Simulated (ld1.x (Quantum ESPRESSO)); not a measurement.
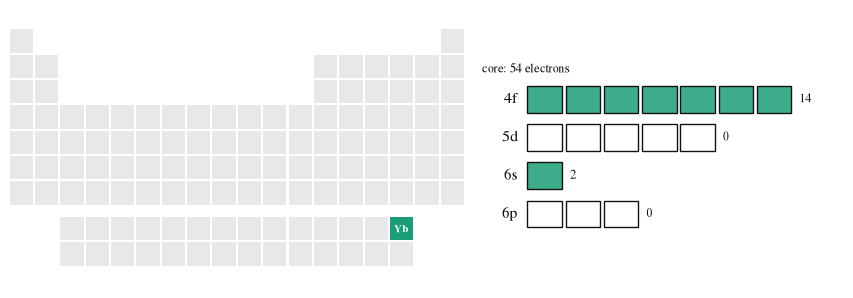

Fig. 1: Left, the place of ytterbium in the periodic table; right, the valence shells of the reference configuration: a box for each of the 2l + 1 orbitals, shaded by the share of the shell that is filled, with the electron count at the right.

# Pseudopotential generation, with input and output: Yb

Ytterbium (Yb, Z = 70), core [Xe], reference valence 4f14 5d0 6s2 6p0, valence charge 16. Level asked for: PAW potential, PBEsol, scalar-relativistic, made with ld1.x (Quantum ESPRESSO) 7.5.

Input file:
```
 &input
   title='Yb', zed=70., rel=1, dft='PBESOL', iswitch=3,
   config='[Xe] 4f14 5d0 6s2 6p0',
   nld=4, rlderiv=5.00, eminld=-2.0, emaxld=5.0, deld=0.02
 /
 &inputp
   pseudotype=3, lpaw=.true., tm=.true., lloc=-1, rcloc=3.60,
   nlcc=.true., new_core_ps=.true.,
   which_augfun='PSQ', rmatch_augfun_nc=.true.,
   file_pseudopw='Yb.UPF', file_wfcaegen='ae.wfc', file_wfcncgen='nc.wfc', file_beta='beta', file_chi='chi', file_wfcusgen='us.wfc'
 /
8
6S  1  0   2.00   0.00  2.70  3.35  0.0
6S  1  0   0.00   0.05  2.70  3.35  0.0
6P  2  1   0.00   0.00  3.95  4.60  0.0
6P  2  1   0.00   0.70  3.95  4.60  0.0
5D  3  2   0.00   0.00  3.25  3.70  0.0
5D  3  2   0.00   2.15  3.25  3.70  0.0
4F  4  3  14.00   0.00  0.60  0.70  0.0
4F  4  3   0.00   1.35  0.60  0.70  0.0
 &test
   configts(1)='4f14 5d0 6s2 6p0'
 /
```

Launched with:
```bash
ld1.x < Yb.in > Yb.out
```

Log:
```
     Program LD1 v.7.5
     --------------------------- All-electron run ----------------------------

     Yb
     scalar relativistic calculation

     atomic number is 70.00
     dft =PBESOL   lsd =0 sic =0 latt =0  beta=0.20 tr2=1.0E-14
     Exchange-correlation= PBESOL
                           (   1   4  10   8   0   0   0)
     mesh =1269 r(mesh) =  99.63413 a.u. xmin = -7.00 dx = 0.01250
     1 Ry =  13.60569312 eV, c = 137.03599908

     n l     nl                  e(Ry)          e(Ha)          e(eV)
     1 0     1S 1( 2.00)     -4499.7418     -2249.8709    -61222.1055
     2 0     2S 1( 2.00)      -762.3879      -381.1940    -10372.8161
     2 1     2P 1( 6.00)      -671.9551      -335.9775     -9142.4144
     3 0     3S 1( 2.00)      -171.8240       -85.9120     -2337.7846
     3 1     3P 1( 6.00)      -144.5695       -72.2848     -1966.9685
     4 0     4S 1( 2.00)       -33.7819       -16.8909      -459.6255
     4 1     4P 1( 6.00)       -24.8361       -12.4180      -337.9119
     3 2     3D 1(10.00)      -111.3884       -55.6942     -1515.5160
     5 0     5S 1( 2.00)        -4.0404        -2.0202       -54.9721
     5 1     5P 1( 6.00)        -2.0182        -1.0091       -27.4595
     4 2     4D 1(10.00)       -13.0682        -6.5341      -177.8024
     4 3     4F 1(14.00)        -0.2249        -0.1124        -3.0596
     5 2     5D 1( 0.00)        -0.0499        -0.0249        -0.6784
     6 0     6S 1( 2.00)        -0.2893        -0.1447        -3.9362
     6 1     6P 1( 0.00)        -0.0797        -0.0398        -1.0841

     final scf error:  7.9E-15 reached in  34 iterations

     Etot =  -28110.876065 Ry,  -14055.438033 Ha, -382467.953165 eV

     Ekin =   30636.252158 Ry,   15318.126079 Ha,  416827.445298 eV
     Encl =  -69211.796673 Ry,  -34605.898336 Ha, -941674.466019 eV
     Eh   =   11041.470558 Ry,    5520.735279 Ha,  150226.860045 eV
     Exc  =    -576.802109 Ry,    -288.401054 Ha,   -7847.792487 eV

     normalization and overlap integrals

     s(1S/1S) =  1.000000  <r> =   0.0197  <r2> =    0.0005  r(max) =   0.0123
     s(2S/2S) =  1.000000  <r> =   0.0833  <r2> =    0.0082  r(max) =   0.0708
     s(2P/2P) =  1.000000  <r> =   0.0742  <r2> =    0.0067  r(max) =   0.0572
     s(3S/3S) =  1.000000  <r> =   0.2168  <r2> =    0.0537  r(max) =   0.1997
     s(3P/3P) =  1.000000  <r> =   0.2163  <r2> =    0.0542  r(max) =   0.1972
     s(4S/4S) =  1.000000  <r> =   0.4880  <r2> =    0.2689  r(max) =   0.4557
     s(4P/4P) =  1.000000  <r> =   0.5184  <r2> =    0.3059  r(max) =   0.4790
     s(3D/3D) =  1.000000  <r> =   0.1961  <r2> =    0.0451  r(max) =   0.1595
     s(5S/5S) =  1.000000  <r> =   1.2080  <r2> =    1.6462  r(max) =   1.0661
     s(5P/5P) =  1.000000  <r> =   1.4507  <r2> =    2.4070  r(max) =   1.2386
     s(4D/4D) =  1.000000  <r> =   0.5602  <r2> =    0.3646  r(max) =   0.4912
     s(4F/4F) =  1.000001  <r> =   0.7912  <r2> =    0.8859  r(max) =   0.4851
     s(5D/5D) =  1.000000  <r> =   3.8321  <r2> =   19.6663  r(max) =   2.1202
     s(6S/6S) =  1.000000  <r> =   3.9084  <r2> =   17.4593  r(max) =   3.2838
     s(6P/6P) =  1.000000  <r> =   5.7870  <r2> =   39.0182  r(max) =   4.6600

     ------------------------ End of All-electron run ------------------------

     --------------------- Generating PAW atomic setup --------------------

      Generating local potential from pseudized AE potential:
      Matching radius rcloc =   3.6000

      Local pseudo, rcloc= 3.584 Estimated cut-off energy=     1.85 Ry

      Computing core charge for nlcc:

       r > 0.60 : true rho core
      Core charge pseudized with two Bessel functions
      Integrated core pseudo-charge :  35.28
      Wfc-us  6S rcutus= 3.325  Estimated cut-off energy=    11.18 Ry
      Wfc-us  6S rcutus= 3.325  Estimated cut-off energy=     4.60 Ry
      Wfc-us  6P rcutus= 4.602  Estimated cut-off energy=     3.53 Ry
      Wfc-us  6P rcutus= 4.602  Estimated cut-off energy=     5.97 Ry
      Wfc-us  5D rcutus= 3.675  Estimated cut-off energy=     8.38 Ry
      Wfc-us  5D rcutus= 3.675  Estimated cut-off energy=     9.46 Ry
      Wfc-us  4F rcutus= 0.706  Estimated cut-off energy=   311.89 Ry
      Wfc-us  4F rcutus= 0.706  Estimated cut-off energy=   318.18 Ry

     Required augmentation: PSQ   radius:    4.600000
      Problem with multipole  5  2:  5  2 l3=  4     -0.0000371

     Q pseudized with Bessel functions
     Expected ecutrho=    1784.6370 due to l1=  3   l2=  3

     Estimated PAW energy = -774.479498 Ryd

     The PAW screened D coefficients
    -0.95977    -0.34213     0.00000     0.00000     0.00000     0.00000
     0.00000     0.00000
    -0.34213     0.23943     0.00000     0.00000     0.00000     0.00000
     0.00000     0.00000
     0.00000     0.00000     0.08783     0.11128     0.00000     0.00000
     0.00000     0.00000
     0.00000     0.00000     0.11128     0.15636     0.00000     0.00000
     0.00000     0.00000
     0.00000     0.00000     0.00000     0.00000    -0.20169     0.07517
     0.00000     0.00000
     0.00000     0.00000     0.00000     0.00000     0.07517     0.29406
     0.00000     0.00000
     0.00000     0.00000     0.00000     0.00000     0.00000     0.00000
   -27.23987   -16.80239
     0.00000     0.00000     0.00000     0.00000     0.00000     0.00000
   -16.80239   -11.89526

     The PAW descreened D coefficients (US)
    -2.15516    -0.24793     0.00000     0.00000     0.00000     0.00000
     0.00000     0.00000
    -0.24793     0.04686     0.00000     0.00000     0.00000     0.00000
     0.00000     0.00000
     0.00000     0.00000    -0.03575    -0.22816     0.00000     0.00000
     0.00000     0.00000
     0.00000     0.00000    -0.22816    -0.56694     0.00000     0.00000
     0.00000     0.00000
     0.00000     0.00000     0.00000     0.00000     2.56727     0.65725
     0.00000     0.00000
     0.00000     0.00000     0.00000     0.00000     0.65725     1.10705
     0.00000     0.00000
     0.00000     0.00000     0.00000     0.00000     0.00000     0.00000
   -25.20526   -15.00303
     0.00000     0.00000     0.00000     0.00000     0.00000     0.00000
   -15.00303   -13.02815

     ------------------- End of pseudopotential generation -------------------

     --------------------------- All-electron run ----------------------------

     Yb
     scalar relativistic calculation

     atomic number is 70.00
     dft = SLA  PW   PSX  PSC   lsd =0 sic =0 latt =0  beta=0.20 tr2=1.0E-14
     Exchange-correlation=  SLA  PW   PSX  PSC
                           (   1   4  10   8   0   0   0)
     mesh =1269 r(mesh) =  99.63413 a.u. xmin = -7.00 dx = 0.01250
     1 Ry =  13.60569312 eV, c = 137.03599908

     n l     nl                  e(Ry)          e(Ha)          e(eV)
     1 0     1S 1( 2.00)     -4499.7418     -2249.8709    -61222.1055
     2 0     2S 1( 2.00)      -762.3879      -381.1940    -10372.8161
     2 1     2P 1( 6.00)      -671.9551      -335.9775     -9142.4144
     3 0     3S 1( 2.00)      -171.8240       -85.9120     -2337.7846
     3 1     3P 1( 6.00)      -144.5695       -72.2848     -1966.9685
     4 0     4S 1( 2.00)       -33.7819       -16.8909      -459.6255
     4 1     4P 1( 6.00)       -24.8361       -12.4180      -337.9119
     3 2     3D 1(10.00)      -111.3884       -55.6942     -1515.5160
     5 0     5S 1( 2.00)        -4.0404        -2.0202       -54.9721
     5 1     5P 1( 6.00)        -2.0182        -1.0091       -27.4595
     4 2     4D 1(10.00)       -13.0682        -6.5341      -177.8024
     4 3     4F 1(14.00)        -0.2249        -0.1124        -3.0596
     5 2     5D 1( 0.00)        -0.0499        -0.0249        -0.6784
     6 0     6S 1( 2.00)        -0.2893        -0.1447        -3.9362
     6 1     6P 1( 0.00)        -0.0797        -0.0398        -1.0841

     final scf error:  7.9E-15 reached in  34 iterations

     Etot =  -28110.876065 Ry,  -14055.438033 Ha, -382467.953165 eV

     Ekin =   30636.252158 Ry,   15318.126079 Ha,  416827.445298 eV
     Encl =  -69211.796673 Ry,  -34605.898336 Ha, -941674.466019 eV
     Eh   =   11041.470558 Ry,    5520.735279 Ha,  150226.860045 eV
     Exc  =    -576.802109 Ry,    -288.401054 Ha,   -7847.792487 eV

     normalization and overlap integrals

     s(1S/1S) =  1.000000  <r> =   0.0197  <r2> =    0.0005  r(max) =   0.0123
     s(2S/2S) =  1.000000  <r> =   0.0833  <r2> =    0.0082  r(max) =   0.0708
     s(2P/2P) =  1.000000  <r> =   0.0742  <r2> =    0.0067  r(max) =   0.0572
     s(3S/3S) =  1.000000  <r> =   0.2168  <r2> =    0.0537  r(max) =   0.1997
     s(3P/3P) =  1.000000  <r> =   0.2163  <r2> =    0.0542  r(max) =   0.1972
     s(4S/4S) =  1.000000  <r> =   0.4880  <r2> =    0.2689  r(max) =   0.4557
     s(4P/4P) =  1.000000  <r> =   0.5184  <r2> =    0.3059  r(max) =   0.4790
     s(3D/3D) =  1.000000  <r> =   0.1961  <r2> =    0.0451  r(max) =   0.1595
     s(5S/5S) =  1.000000  <r> =   1.2080  <r2> =    1.6462  r(max) =   1.0661
     s(5P/5P) =  1.000000  <r> =   1.4507  <r2> =    2.4070  r(max) =   1.2386
     s(4D/4D) =  1.000000  <r> =   0.5602  <r2> =    0.3646  r(max) =   0.4912
     s(4F/4F) =  1.000001  <r> =   0.7912  <r2> =    0.8859  r(max) =   0.4851
     s(5D/5D) =  1.000000  <r> =   3.8321  <r2> =   19.6663  r(max) =   2.1202
     s(6S/6S) =  1.000000  <r> =   3.9084  <r2> =   17.4593  r(max) =   3.2838
     s(6P/6P) =  1.000000  <r> =   5.7870  <r2> =   39.0182  r(max) =   4.6600

     ------------------------ End of All-electron run ------------------------

     Computing logarithmic derivative in   4.99169

       Warning: n=1, l=0 expected 0 nodes, found 1
       Setting wfc to zero for this iteration
       (This warning will only be printed once per wavefunction)

       Zero norm: self consistency problem; state:  3 (l=  0, j=0.0)

       Warning: n=4, l=3 expected 0 nodes, found 1
       Setting wfc to zero for this iteration
       (This warning will only be printed once per wavefunction)

       Zero norm: self consistency problem; state:  1 (l=  3, j=0.0)
       Zero norm: self consistency problem; state:  3 (l=  0, j=0.0)
       Zero norm: self consistency problem; state:  1 (l=  3, j=0.0)
       Zero norm: self consistency problem; state:  3 (l=  0, j=0.0)
       Zero norm: self consistency problem; state:  1 (l=  3, j=0.0)
       Zero norm: self consistency problem; state:  3 (l=  0, j=0.0)

 %%%%%%%%%%%%%%%%%%%%%%%%%%%%%%%%%%%%%%%%%%%%%%%%%%%%%%%%%%%%%%%%%%%%%%%%%%%%%%
     Error in routine run_pseudo (1):
     Errors in PS-KS equation
 %%%%%%%%%%%%%%%%%%%%%%%%%%%%%%%%%%%%%%%%%%%%%%%%%%%%%%%%%%%%%%%%%%%%%%%%%%%%%%

     stopping ...
```

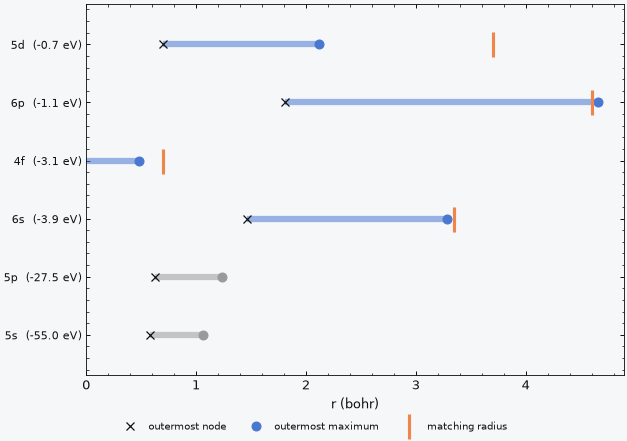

Fig. 2: Outer shells of the all-electron reference atom: each bar runs from the outermost node (or the nucleus) to the outermost maximum of u(r); the tick is the radius chosen for the pseudo-wave. Shells without a tick have no pseudo-wave of their own. Levels, nodes and maxima are from ld1.x, scalar-relativistic.

- Radii against the shells: 6s: 3.35 bohr, outside the maximum; 4f: 0.70 bohr, outside the maximum; 6p: 4.60 bohr, between node and maximum; 5d: 3.70 bohr, outside the maximum.

What the run reported:

```tsv
quantity	value
outcome	ended with an error
hardware	1 CPU thread, shared host
wall time	1.2 s
```

What went wrong:

The generator stopped with the message “run_pseudo: Errors in PS-KS equation”. In words: the pseudo-atom solver did not find the valence states with the expected number of nodes, which is the usual sign of a ghost state.
